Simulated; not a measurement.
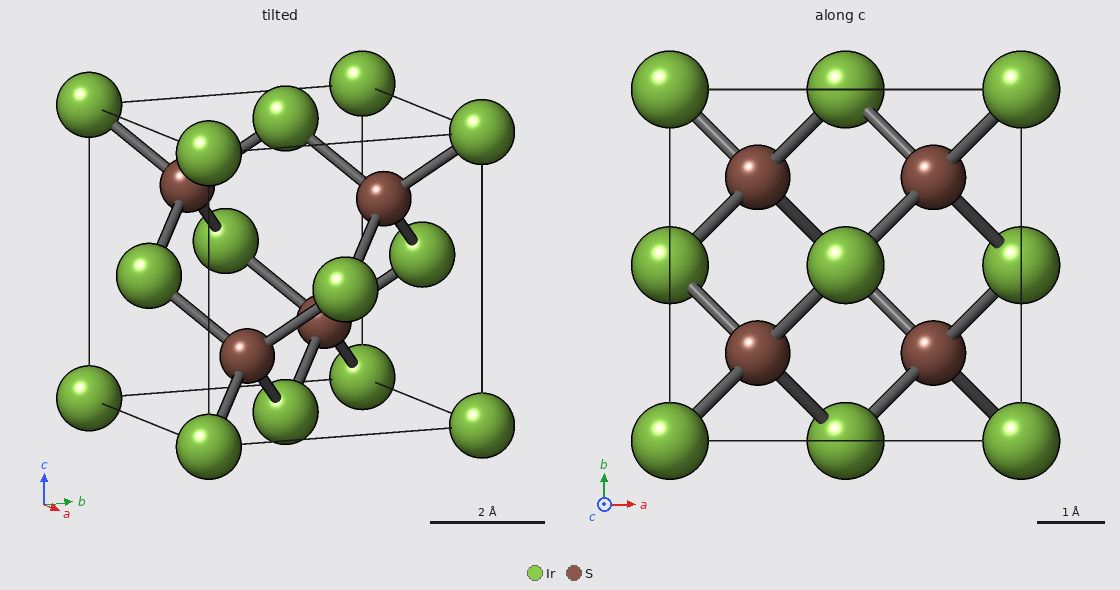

The image is a ball-and-stick drawing of a crystal, viewed slightly off an axis and along the c axis. One conventional unit cell is framed, with atoms on its boundary repeated.

IrS, zinc blende (sphalerite type), space group F-43m (No. 216), a = 5.273 Å, b = 5.273 Å, c = 5.273 Å, α = 90.00°, β = 90.00°, γ = 90.00°. It goes back to a structure type filled with these elements by a generator (whether the compound takes this form wasn't checked). Earlier steps of the study, as a rule a relaxation of our own, may have changed the cell and positions, so they can lie some per cent off the listed ones. It was run through an electronic-structure code as a DFT input.

This one geometry was computed with an electronic-structure code (DFT, plane waves, PAW) at five levels of theory: r2SCAN, LDA, PBE with spin-orbit coupling, PBEsol and PBE.

Which level gives the highest pressure at this volume, and what does that say about its equilibrium volume?

Highest: PBE with spin-orbit coupling (0.4 GPa) and PBE (0.0 GPa), which points to the largest equilibrium volume. Lowest, with the smallest volume: LDA (-8.4 GPa). Levels within 0.5 GPa of each other can't be told apart.

How does the band gap change with the level of theory?

All levels give a metal.

Collect the results in a table.

| level | cutoff (eV) | k-mesh of the run's cell | gap (eV) | pressure (GPa) |
| --- | --- | --- | --- | --- |
| r2SCAN | 500 | 10×10×10 | metal | -3.3 |
| LDA | 420 | 10×10×10 | metal | -8.4 |
| PBE with spin-orbit coupling | 420 | 10×10×10 | metal | 0.4 |
| PBEsol | 420 | 10×10×10 | metal | -5.6 |
| PBE | 420 | 10×10×10 | metal | 0.0 |

Gaps are taken on the k-mesh, the band path or extra points of each run.

Wall time of the runs with 2 atoms in the input: LDA single point, 1.5 s; PBEsol single point, 1.5 s; PBE single point, 1.5 s; r2SCAN single point, 3.3 s; PBE single point with spin-orbit coupling, 7.7 s. They ran on 2 threads of Arm Neoverse V2. Launch command: `dft run input.yaml --threads 2 --pin off --max-ram 2662MiB --backend cpu --events-out ev --progress --plain --runs-dir out`. This isn't a like-for-like benchmark. The hosts were shared, so the times are rough. The program was a development build.
